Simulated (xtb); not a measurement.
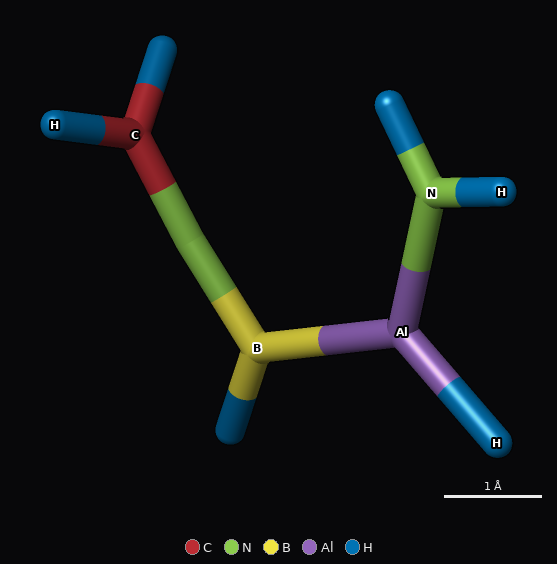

Fig. 1: The input geometry (stick view, seen at a tilt). Sticks mark near contacts.

**Molecular dynamics of CH6AlBN2 (part 1 of 2)**

The run: molecular dynamics of CH6AlBN2, multiplicity 4, SMILES C=N[BH][AlH][NH2]. Method and program: GFN2-xTB (xtb 6.7.1).

Some settings of this run were made unusual or wrong on purpose. The dynamics carries a metadynamics bias. The starting geometry was optimised with GFN2-xTB.

## Input file (struc.tmol)
```
$coord
      3.966722218476      0.326656168177      0.664161254035  c
      2.197656996634     -1.138605343514      1.247525377885  n
      0.171073126610     -2.521008033818      1.715973366371  b
     -2.795269655464     -0.782766134795     -0.202935798797  al
     -2.566023199833      2.122549831810     -1.895155307782  n
      4.438494235215      1.947770952270      1.826407071368  h
      5.123905459521     -0.005085253001     -0.995156233394  h
      0.272647795535     -4.332937913345      2.986903002310  h
     -5.513733282318     -1.917590136333     -0.339358907186  h
     -1.108237444691      3.345563572133     -2.119743588515  h
     -4.063268326183      2.847930653379     -2.849880850739  h
$end
```

## File detailed.inp
```
$md
   temp=100
   time=1
   step=2
   dump=50
   hmass=4
   shake=1
$metadyn
   kpush=0.022
   alp=1.0
$wall
   potential=logfermi
   sphere: 8.6, all
$end
```

Hardware: 1 thread of AMD EPYC (Zen 3), 192 GiB of memory available, shared host.

Launch command:
```bash
xtb struc.tmol --uhf 3 --gfn 2 --metadyn 10 --input detailed.inp -P 1 | tee out.txt
```

## What the program printed
```
* xtb version 6.7.1
   ID    Z sym.   atoms
    1    6 c      1
    2    7 n      2, 5
    3    5 b      3
    4   13 al     4
    5    1 h      6-11
spherical wallpotential with radius    4.5509244 Å

           -------------------------------------------------
          |                Calculation Setup                |
           -------------------------------------------------

          program call               : xtb struc.tmol --uhf 3 --gfn 2 --metadyn 10 --input detailed.inp -P 1
          coordinate file            : struc.tmol
          omp threads                :                     1

           -------------------------------------------------
          |                 G F N 2 - x T B                 |
           -------------------------------------------------

      * Hamiltonian:
        H0-scaling (s, p, d)           1.850000    2.230000    2.230000
        zeta-weighting                 0.500000
      * Dispersion:
        s8                             2.700000
        a1                             0.520000
        a2                             5.000000
        s9                             5.000000
      * Repulsion:
        kExp                           1.500000    1.000000
        rExp                           1.000000
      * Coulomb:
        alpha                          2.000000
        third order                    shell-resolved
        anisotropic                    true
        a3                             3.000000
        a5                             4.000000
        cn-shift                       1.200000
        cn-exp                         4.000000
        max-rad                        5.000000

          ...................................................
          :                      SETUP                      :
          :.................................................:
          :  # basis functions                  32          :
          :  # atomic orbitals                  31          :
          :  # shells                           17          :
          :  # electrons                        26          :
          :  max. iterations                   250          :
          :  Hamiltonian                  GFN2-xTB          :
          :  restarted?                      false          :
          :  GBSA solvation                  false          :
          :  PC potential                    false          :
          :  electronic temp.          300.0000000     K    :
          :  accuracy                    1.0000000          :
          :  -> integral cutoff          0.2500000E+02      :
          :  -> integral neglect         0.1000000E-07      :
          :  -> SCF convergence          0.1000000E-05 Eh   :
          :  -> wf. convergence          0.1000000E-03 e    :
          :  Broyden damping             0.4000000          :
          :  net charge                          0          :
          :  unpaired electrons                  3          :
          ...................................................

 iter      E             dE          RMSdq      gap      omega  full diag
   1    -13.1195262 -0.131195E+02  0.103E+01    0.33       0.0  T
   2    -13.2612015 -0.141675E+00  0.809E+00    0.30       1.0  T
   3    -13.3252730 -0.640715E-01  0.642E+00    0.30       1.0  T
   4    -13.3275156 -0.224261E-02  0.346E+00    0.91       1.0  T
   5    -13.2788434  0.486722E-01  0.371E+00    0.26       1.0  T
   6    -13.3964686 -0.117625E+00  0.207E+00    0.44       1.0  T
   7    -13.3992595 -0.279097E-02  0.178E+00    0.38       1.0  T
   8    -13.4067586 -0.749904E-02  0.148E+00    0.27       1.0  T
   9    -13.4145512 -0.779267E-02  0.101E+00    0.14       1.0  T
  10    -13.4151694 -0.618189E-03  0.895E-01    0.13       1.0  T
  11    -13.4179149 -0.274547E-02  0.309E-01    0.06       1.0  T
  12    -13.4176090  0.305946E-03  0.378E-01    0.09       1.0  T
  13    -13.4179983 -0.389384E-03  0.121E-01    0.07       1.0  T
  14    -13.4179672  0.311404E-04  0.132E-01    0.06       1.0  T
  15    -13.4180316 -0.644390E-04  0.504E-03    0.07       6.0  T
  16    -13.4180296  0.205714E-05  0.220E-02    0.07       1.4  T
  17    -13.4180317 -0.206815E-05  0.331E-03    0.07       9.1  T
  18    -13.4180317 -0.132328E-07  0.346E-04    0.07      87.2  T
  19    -13.4180317  0.638951E-08  0.137E-03    0.07      22.0  T
  20    -13.4180317 -0.613092E-08  0.535E-04    0.07      56.3  T

   *** convergence criteria satisfied after 20 iterations ***

         #    Occupation            Energy/Eh            Energy/eV
      -------------------------------------------------------------
         1        2.0000           -0.6149543             -16.7338
       ...           ...                  ...                  ...
         8        2.0000           -0.4620987             -12.5743
         9        2.0000           -0.4346052             -11.8262
        10        2.0000           -0.4110173             -11.1844
        11        2.0000           -0.3823152             -10.4033
        12        2.0000           -0.3794638             -10.3257
        13        1.0000           -0.3462972              -9.4232
        14        0.7935           -0.2218951              -6.0381 (HOMO)
        15        0.2065           -0.2193371              -5.9685 (LUMO)
        16                         -0.1695102              -4.6126
        17                         -0.1449376              -3.9440
        18                         -0.1010069              -2.7485
        19                         -0.0564351              -1.5357
       ...                                ...                  ...
        31                          1.0801891              29.3934
      -------------------------------------------------------------
                  HL-Gap            0.0025580 Eh            0.0696 eV
             Fermi-level           -0.2917368 Eh           -7.9386 eV

 SCC (total)                   0 d,  0 h,  0 min,  0.008 sec
 SCC setup                      ...        0 min,  0.000 sec (  1.274%)
 Dispersion                     ...        0 min,  0.000 sec (  0.709%)
 classical contributions        ...        0 min,  0.000 sec (  0.262%)
 integral evaluation            ...        0 min,  0.001 sec ( 12.002%)
 iterations                     ...        0 min,  0.005 sec ( 61.619%)
 molecular gradient             ...        0 min,  0.002 sec ( 22.638%)
 printout                       ...        0 min,  0.000 sec (  1.272%)

         :::::::::::::::::::::::::::::::::::::::::::::::::::::
         ::                     SUMMARY                     ::
         :::::::::::::::::::::::::::::::::::::::::::::::::::::
         :: total energy             -13.223395489084 Eh    ::
         :: gradient norm              0.123298765160 Eh/a0 ::
         :: HOMO-LUMO gap              0.069606270126 eV    ::
         ::.................................................::
         :: SCC energy               -13.418021037865 Eh    ::
         :: -> isotropic ES            0.054639191972 Eh    ::
         :: -> anisotropic ES          0.005386307197 Eh    ::
         :: -> anisotropic XC          0.009711407996 Eh    ::
         :: -> dispersion             -0.005355121111 Eh    ::
         :: repulsion energy           0.194625548683 Eh    ::
         :: add. restraining           0.000000000099 Eh    ::
         :: total charge               0.000000000000 e     ::
         :::::::::::::::::::::::::::::::::::::::::::::::::::::

           -------------------------------------------------
          |                Property Printout                |
           -------------------------------------------------

    * Orbital Energies and Occupations

         #    Occupation            Energy/Eh            Energy/eV
      -------------------------------------------------------------
         1        2.0000           -0.6149543             -16.7338
         2        2.0000           -0.5817809             -15.8311
         3        2.0000           -0.5502955             -14.9743
         4        2.0000           -0.5006836             -13.6243
         5        2.0000           -0.4976238             -13.5410
         6        2.0000           -0.4954991             -13.4832
         7        2.0000           -0.4833522             -13.1527
         8        2.0000           -0.4620987             -12.5743
         9        2.0000           -0.4346052             -11.8262
        10        2.0000           -0.4110173             -11.1844
        11        2.0000           -0.3823152             -10.4033
        12        2.0000           -0.3794638             -10.3257
        13        1.0000           -0.3462972              -9.4232
        14        0.7935           -0.2218951              -6.0381 (HOMO)
        15        0.2065           -0.2193371              -5.9685 (LUMO)
        16                         -0.1695102              -4.6126
        17                         -0.1449376              -3.9440
        18                         -0.1010069              -2.7485
        19                         -0.0564351              -1.5357
        20                         -0.0535176              -1.4563
        21                          0.0356583               0.9703
        22                          0.0895548               2.4369
        23                          0.1415623               3.8521
        24                          0.2220064               6.0411
        25                          0.3146743               8.5627
       ...                                ...                  ...
        31                          1.0801891              29.3934
      -------------------------------------------------------------
                  HL-Gap            0.0025580 Eh            0.0696 eV
             Fermi-level           -0.2917368 Eh           -7.9386 eV

     #   Z          covCN         q      C6AA      α(0)
     1   6 c        2.763    -0.038    28.913     8.806
     2   7 n        1.825    -0.190    25.932     7.546
     3   5 b        2.672     0.184    18.754     7.282
     4  13 al       2.629     0.284    95.883    20.001
     5   7 n        2.504    -0.428    31.225     8.299
     6   1 h        0.925     0.023     2.691     2.565
     7   1 h        0.925     0.023     2.692     2.566
     8   1 h        0.938    -0.036     3.761     3.032
     9   1 h        0.878    -0.156     8.012     4.431
    10   1 h        0.860     0.166     1.295     1.782
    11   1 h        0.861     0.167     1.289     1.778

 Mol. C6AA /au·bohr⁶  :       1608.434966
 Mol. C8AA /au·bohr⁸  :      55363.384148
 Mol. α(0) /au        :         68.087822

Wiberg/Mayer (AO) data.
largest (>0.10) Wiberg bond orders for each atom

 ---------------------------------------------------------------------------
     #   Z sym  total        # sym  WBO       # sym  WBO       # sym  WBO
 ---------------------------------------------------------------------------
     1   6 c    3.555 --     2 n    1.472     6 h    0.948     7 h    0.948
     2   7 n    3.384 --     3 b    1.670     1 c    1.472     4 al   0.212
     3   5 b    3.341 --     2 n    1.670     8 h    0.881     4 al   0.571
     4  13 al   3.162 --     5 n    1.305     9 h    0.821     3 b    0.571
                             2 n    0.212
     5   7 n    3.215 --     4 al   1.305    10 h    0.921    11 h    0.920
     6   1 h    0.993 --     1 c    0.948
     7   1 h    0.993 --     1 c    0.948
     8   1 h    0.990 --     3 b    0.881
     9   1 h    0.946 --     4 al   0.821
    10   1 h    0.972 --     5 n    0.921
    11   1 h    0.971 --     5 n    0.920
 ---------------------------------------------------------------------------

Topologies differ in total number of bonds
Writing topology from bond orders to xtbtopo.mol
```

Time and hardware: the xtb run behind this (11 atoms in its input) needed 2.6 s of wall time on one thread of AMD EPYC 7R43 (Zen 3). The machine was shared with other jobs.
